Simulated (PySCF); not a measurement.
```csv
atom,x (Å),y (Å),z (Å)
C,-2.2425,-1.7401,0.0735
C,-2.0341,-0.2333,0.0148
Si,-0.2793,0.2979,0.5697
Si,-0.1121,2.6094,0.3866
Si,1.3126,-0.9540,-0.5838
C,3.0096,-0.1368,-0.3354
H,-1.5573,-2.2479,-0.6032
H,-3.2608,-2.0064,-0.2082
H,-2.0610,-2.1113,1.0801
H,-2.7812,0.2530,0.6453
H,-2.2225,0.1109,-1.0044
H,-0.2272,-0.0727,2.0060
H,-1.0667,3.3758,1.1925
H,1.2184,3.0681,0.7958
H,-0.2936,3.0698,-0.9943
H,1.4438,-2.3577,-0.1588
H,1.0634,-1.0190,-2.0339
H,3.2723,-0.0911,0.7179
H,3.0166,0.8802,-0.7178
H,3.7964,-0.6840,-0.8453
```

Geometry: GFN2-xTB.

Level of theory: PBE0/pcSseg-1, SCF density, gas phase, non-relativistic (PySCF).

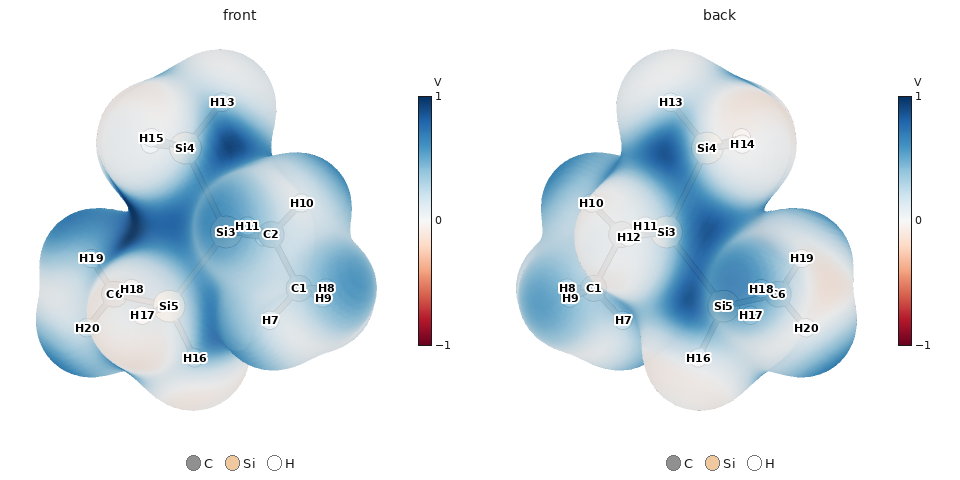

C3H14Si3. The molecular electrostatic potential painted on the density surface at 0.002 e/bohr³, seen from the front and from behind; the colour scale runs from red (negative) to blue (positive).

Where is the surface potential most negative and most positive?

Answer. The most negative region (about −0.1 V) lies over C6, H14, H16 and H17, the most positive (about +1.0 V, or +23 kcal/mol for a unit charge) over Si3, Si4 and Si5.

What dipole moment does the calculation give?

Answer. Its dipole moment is 0.39 D.

Run time: the PBE0/pcSseg-1 NMR shielding run behind this (20 atoms in its input) needed 68 s of wall time on one thread of Arm Neoverse N1, with a peak memory of 0.86 GiB. The host was shared with other jobs, which can slow a run.
